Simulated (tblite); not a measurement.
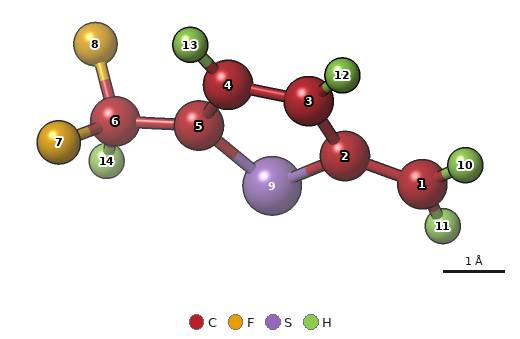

The input geometry (ball-and-stick view, seen at a tilt; atoms are numbered from 1 in the order of the input). Bond lengths as drawn: C–C 1.36 to 1.48 Å, C–F 1.36 Å, C–H 1.07 to 1.10 Å and C–S 1.73 to 1.77 Å.

Run report: C6H5F2S, frequency calculation

System: C6H5F2S, multiplicity 2, SMILES [CH2]c1ccc(C(F)F)s1.
Method: GFN2-xTB harmonic vibrations, gas phase (tblite 0.8.0).

It belongs to a series of runs on one base structure; here: X = H replaced by CHF2.

## The input
```
{"job": {"kind": "ir", "xc": "GFN2-xTB", "basis": "xTB"}, "charge": 0, "multiplicity": 2}
C     -2.743930     0.841267    -0.074683
C     -1.471639     0.381710     0.005295
C     -0.991955    -0.786685     0.645385
C      0.371351    -0.961261     0.529488
C      0.995844     0.042464    -0.188997
C      2.445632     0.150012    -0.489289
F      3.190660     0.144287     0.650545
F      2.887643    -0.919640    -1.207916
S     -0.116545     1.242685    -0.742504
H     -3.548580     0.299251     0.388059
H     -2.983889     1.749465    -0.594992
H     -1.652805    -1.457467     1.162081
H      0.919342    -1.786821     0.948850
H      2.698194     1.060261    -1.053488
```

The first line tells a small driver script what to run in tblite; the rest is the geometry in Å.

Run on 1 CPU thread, shared host.

Run as:
```bash
OMP_NUM_THREADS=1 python <driver script> task.json out
```

## Log
```
mode    cm-1     km/mol
  1      24.1      3.15
  2      86.6      0.10
  3     159.4      4.49
  4     190.1      0.71
  5     295.1     11.77
  6     331.3      1.53
  7     358.0      0.24
  8     492.9     17.10
  9     503.0      0.90
 10     531.7      1.61
 11     549.0      9.83
 12     576.0      0.28
 13     652.6      0.55
 14     713.4     13.08
 15     760.0     21.79
 16     784.6     29.16
 17     808.2     21.04
 18     855.5      3.05
 19     940.4      1.01
 20     971.8    196.50
 21     998.5     92.94
 22    1061.8     64.22
 23    1135.8      7.61
 24    1168.6     23.42
 25    1238.2     23.82
 26    1248.8     12.51
 27    1295.0     68.27
 28    1369.5      3.60
 29    1411.0     16.33
 30    1442.2     16.82
 31    1527.9      7.15
 32    2905.1     21.84
 33    3123.8      0.23
 34    3129.2      3.04
 35    3146.7      7.64
 36    3164.0     10.99
```

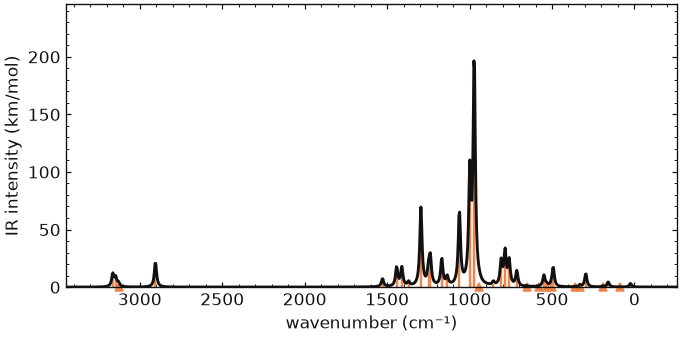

Harmonic infrared spectrum, unscaled: sticks (degenerate modes added up, dark ones marked on the axis) with a Lorentzian envelope of 16 cm⁻¹ full width, scaled to the tallest stick. 36 modes from 24 to 3164 cm⁻¹, none imaginary. The strongest line is at 972 cm⁻¹ (196 km/mol).

## Results in brief

```json
{"quantity": "outcome", "value": "converged"}
{"quantity": "total energy", "value": "−763.0417 eV"}
{"quantity": "zero-point energy", "value": "57.1110 kcal/mol"}
{"quantity": "wall time", "value": "0.72 s"}
{"quantity": "peak memory", "value": "0.18 GiB"}
```

Hardware used: one thread of Arm Neoverse N1. The machine was shared with other jobs.
